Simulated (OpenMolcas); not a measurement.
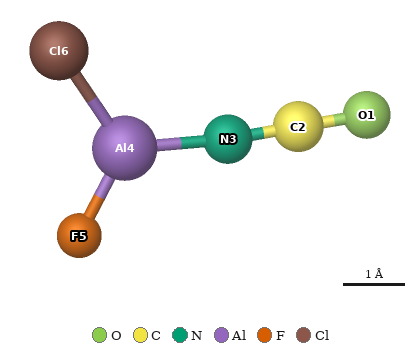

Figure 1. The input geometry (ball-and-stick view, seen at a tilt; atoms are numbered from 1 in the order of the input). Sticks mark near contacts. Bond lengths as drawn: Al–Cl 2.06 Å, Al–F 1.63 Å, Al–N 1.74 Å, C–N 1.20 Å and C–O 1.16 Å.

## Single-point calculation of CAlClFNO (part 1 of 4)

- system: CAlClFNO, SMILES O=C=[N][Al]([F])[Cl]
- method: CASSCF/ANO-RCC-VDZP, DKH2 (OpenMolcas 26.06)

The geometry comes from this level: PBE0-D4/def2-TZVP.

## The input
```
&GATEWAY
Coord = input.xyz
Basis = ANO-RCC-MB
Group = NoSym
&SEWARD
&RASSCF
FileOrb = $CurrDir/step1.LocOrb
Alter = 2
1 16 30
1 31 37
Spin = 1
Nactel = 2 0 0
Inactive = 29
Ras2 = 2
OrbListing = Nothing
>>> COPY $Project.RunFile RUNFIL1
>>> COPY $Project.RasOrb INPORB
&GATEWAY
Coord = input.xyz
Basis = ANO-RCC-VDZP
Group = NoSym
RICD
&SEWARD
>>> COPY $Project.RunFile RUNFIL2
&EXPBAS
&RASSCF
FileOrb = $Project.ExpOrb
Spin = 1
Nactel = 2 0 0
Inactive = 29
Ras2 = 2
OrbListing = Nothing
```

## File input.xyz
```
6

O     -1.726000    -0.301300     2.353900
C     -1.034500    -0.244700     1.421600
N     -0.321400    -0.196300     0.461800
Al     0.694800     0.033100    -0.933400
F      1.379200    -1.268200    -1.642400
Cl     1.050000     1.913400    -1.707800
```

Machine: 1 thread of Intel Xeon (Granite Rapids), 64 GiB of memory available, shared host.

Command:
```bash
export MOLCAS_MEM=1860
pymolcas step2.inp > step2.log
```

## The program's output
```
--- Start Module: gateway ---

                                              &GATEWAY

                       available to each process: 1.9 GB of memory, 1 thread

++    Symmetry information:
      ---------------------

                    Character Table for C1

                             E
                    a        1  x, y, xy, Rz, z, xz, Ry, yz, Rx, I
--

++    Basis set information:
      ----------------------

      Basis set label: O.ANO-RCC...2S1P.

      Electronic valence basis set:
      ------------------
      Associated Effective Charge   8.000000 au
      Associated Actual Charge      8.000000 au
      Nuclear Model: Point charge

      Shell  nPrim  nBasis  Cartesian Spherical Contaminant
         s      14       2        X
         p       9       1        X

      Basis set label: C.ANO-RCC...2S1P.

      Electronic valence basis set:
      ------------------
      Associated Effective Charge   6.000000 au
      Associated Actual Charge      6.000000 au
      Nuclear Model: Point charge

      Shell  nPrim  nBasis  Cartesian Spherical Contaminant
         s      14       2        X
         p       9       1        X

      Basis set label: N.ANO-RCC...2S1P.

      Electronic valence basis set:
      ------------------
      Associated Effective Charge   7.000000 au
      Associated Actual Charge      7.000000 au
      Nuclear Model: Point charge

      Shell  nPrim  nBasis  Cartesian Spherical Contaminant
         s      14       2        X
         p       9       1        X

      Basis set label: AL.ANO-RCC...3S2P.

      Electronic valence basis set:
      ------------------
      Associated Effective Charge  13.000000 au
      Associated Actual Charge     13.000000 au
      Nuclear Model: Point charge

      Shell  nPrim  nBasis  Cartesian Spherical Contaminant
         s      17       3        X
         p      12       2        X

      Basis set label: F.ANO-RCC...2S1P.

      Electronic valence basis set:
      ------------------
      Associated Effective Charge   9.000000 au
      Associated Actual Charge      9.000000 au
      Nuclear Model: Point charge

      Shell  nPrim  nBasis  Cartesian Spherical Contaminant
         s      14       2        X
         p       9       1        X

      Basis set label: CL.ANO-RCC...3S2P.

      Electronic valence basis set:
      ------------------
      Associated Effective Charge  17.000000 au
      Associated Actual Charge     17.000000 au
      Nuclear Model: Point charge

      Shell  nPrim  nBasis  Cartesian Spherical Contaminant
         s      17       3        X
         p      12       2        X
--

++    Molecular structure info:
      -------------------------

                    ************************************************
                    **** Cartesian Coordinates / bohr, angstrom ****
                    ************************************************

     Center  Label                x              y              z                     x              y              z
        1      O1              -3.261667      -0.569374       4.448226             -1.726000      -0.301300       2.353900
        2      C2              -1.954922      -0.462416       2.686435             -1.034500      -0.244700       1.421600
        3      N3              -0.607358      -0.370953       0.872676             -0.321400      -0.196300       0.461800
        4      AL4              1.312982       0.062550      -1.763870              0.694800       0.033100      -0.933400
        5      F5               2.606310      -2.396551      -3.103686              1.379200      -1.268200      -1.642400
        6      CL6              1.984212       3.615802      -3.227274              1.050000       1.913400      -1.707800

                    ***************************************
                    *    InterNuclear Distances / bohr    *
                    ***************************************

               1 O1            2 C2            3 N3            4 AL4           5 F5            6 CL6
    1 O1       0.000000
    2 C2       2.196118        0.000000
    3 N3       4.457498        2.261419        0.000000
    4 AL4      7.740600        5.546170        3.290441        0.000000
    5 F5       9.736689        7.620447        5.499287        3.084636        0.000000
    6 CL6     10.195502        8.192716        6.278538        3.900987        6.045715        0.000000

                    *******************************************
                    *    InterNuclear Distances / angstrom    *
                    *******************************************

               1 O1            2 C2            3 N3            4 AL4           5 F5            6 CL6
    1 O1       0.000000
    2 C2       1.162136        0.000000
    3 N3       2.358807        1.196691        0.000000
    4 AL4      4.096149        2.934907        1.741227        0.000000
    5 F5       5.152434        4.032567        2.910098        1.632319        0.000000
    6 CL6      5.395227        4.335399        3.322459        2.064314        3.199254        0.000000

                    **************************************
                    *    Valence Bond Angles / degree    *
                    **************************************
                          Atom centers                 Phi
                      1 O1       2 C2       3 N3       179.52
--

            Nuclear Potential Energy            298.71665650 au

--- Stop Module: gateway /rc=_RC_ALL_IS_WELL_ ---

--- Start Module: seward ---

                                              &SEWARD

                       available to each process: 1.9 GB of memory, 1 thread

               SEWARD will generate:
                  Multipole Moment integrals up to order  2
                  Kinetic Energy integrals
                  Nuclear Attraction integrals (point charge)
                  One-Electron Hamiltonian integrals
                  Velocity integrals
                  Relativistic Douglas-Kroll-Hess integrals:
                    - Parametrization         : EXP
                    - DKH order of Hamiltonian: 2
                    - DKH order of Properties : 0
                         - multipole moment operators
                         - electric potential operators
                         - contact operators
                  Orbital angular momentum around (  0.5709   0.5104  -0.8443 )
                  Velocity quadrupole around (  0.5709   0.5104  -0.8443 )
                  Atomic mean-field integrals
                  Two-Electron Repulsion integrals

                   Integrals are discarded if absolute value <: 1.00E-14
                   Integral cutoff threshold is set to       <: 1.00E-16

            Nuclear Potential Energy            298.71665650 au

      Basis set specifications :
      Symmetry species         a
      Basis functions           38

--- Stop Module: seward /rc=_RC_ALL_IS_WELL_ ---
--- Module seward spent 1 second ---

--- Start Module: rasscf ---

                                              &RASSCF

                       available to each process: 1.9 GB of memory, 1 thread

      Header of the ONEINT file:
      --------------------------

      OrdInt status: non-squared

      Cartesian coordinates in angstrom:
      -----------------------------------------------------
      No.  Label        X            Y            Z
      -----------------------------------------------------
       1   O1        -1.72600000  -0.30130000   2.35390000
       2   C2        -1.03450000  -0.24470000   1.42160000
       3   N3        -0.32140000  -0.19630000   0.46180000
       4   AL4        0.69480000   0.03310000  -0.93340000
       5   F5         1.37920000  -1.26820000  -1.64240000
       6   CL6        1.05000000   1.91340000  -1.70780000
      -----------------------------------------------------
      Nuclear repulsion energy =  298.71665650

++    Wave function specifications:
      -----------------------------

      Number of closed shell electrons          58
      Number of electrons in active shells       2
      Max number of holes in RAS1 space          0
      Max nr of electrons in RAS3 space          0
      Number of inactive orbitals               29
      Number of active orbitals                  2
      Number of secondary orbitals               7
      Spin quantum number                      0.0
      State symmetry                             1
--

++    Orbital specifications:
      -----------------------

      Symmetry species                           1
                                                 a
      Frozen orbitals                            0
      Inactive orbitals                         29
      Active orbitals                            2
      RAS1 orbitals                              0
      RAS2 orbitals                              2
      RAS3 orbitals                              0
      Secondary orbitals                         7
      Deleted orbitals                           0
      Number of basis functions                 38
--

++    CI expansion specifications:
      ----------------------------

      Number of CSFs                             3
      Number of spin combinations                3
      Number of determinants                     4
      Number of root(s) required                 1
      Root chosen for geometry opt.              1
      CI root used                               1

      highest root included in the CI            1
      max. size of the explicit Hamiltonian      3
--

++    Optimization specifications:
      ----------------------------

      RASSCF algorithm: Conventional
      Maximum number of macro iterations       200
      Maximum number of SX iterations          100
      Threshold for RASSCF energy            1.000E-08
      Threshold for max MO rotation          1.000E-01
      Threshold for max BLB element          1.000E-04
      Level shift parameter                  5.000E-01
      Make Quasi-Newton update
--

      The MO-coefficients are taken from the file:
      step1.LocOrb
      Title:Localised orbitals

      Total molecular charge    0.00

      Molecular orbitals exchanged:
        In symmetry  1 :  16  30
        In symmetry  1 :  31  37

      ************************************************************************************************************************
      *                                            Wave function control section                                             *
      ************************************************************************************************************************

                                         RASSCF iterations: Energy and convergence statistics
                                         ----------------------------------------------------
```

The OpenMolcas run behind this (6 atoms in its input) took 13 s of wall time on one thread of Intel Xeon 6975P-C (Granite Rapids). The machine was shared with other jobs.
